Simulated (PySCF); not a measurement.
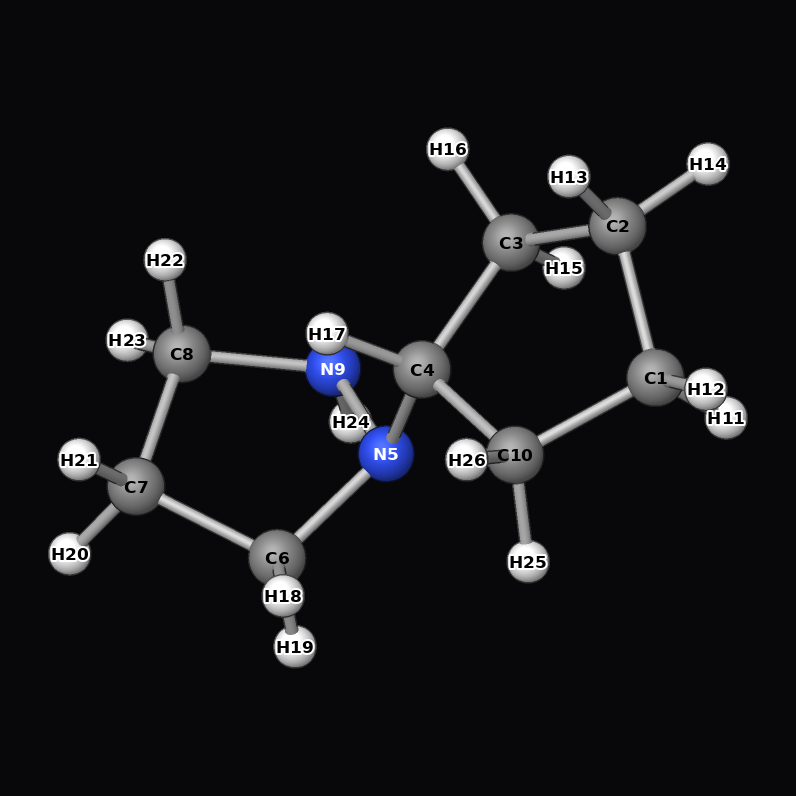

The questions are on isotropic NMR shieldings of the C atoms. The geometry was computed by an optimisation with GFN2-xTB. No frequency run is at hand to confirm it as a minimum. Properties computed with GIAO PBE0/pcSseg-1 NMR shielding, non-relativistic, gas phase (PySCF 2.14.0).

Which C atom is the most shielded (lowest chemical shift)?

C7 (157.8 ppm).

Which C atom is the least shielded (highest chemical shift)?

C4 (123.1 ppm).

How wide is the range of C shifts?

34.7 ppm.

Give the isotropic NMR shieldings of the C atoms atom by atom.

```json
{"atom": "C1", "σ (ppm)": "157.5"}
{"atom": "C2", "σ (ppm)": "155.9"}
{"atom": "C3", "σ (ppm)": "148.3"}
{"atom": "C4", "σ (ppm)": "123.1"}
{"atom": "C6", "σ (ppm)": "130.5"}
{"atom": "C7", "σ (ppm)": "157.8"}
{"atom": "C8", "σ (ppm)": "139.4"}
{"atom": "C10", "σ (ppm)": "150.5"}
```

Timing: the PBE0/pcSseg-1 NMR shielding run behind this (26 atoms in its input) needed 3 min of wall time on one thread (processor not recorded).
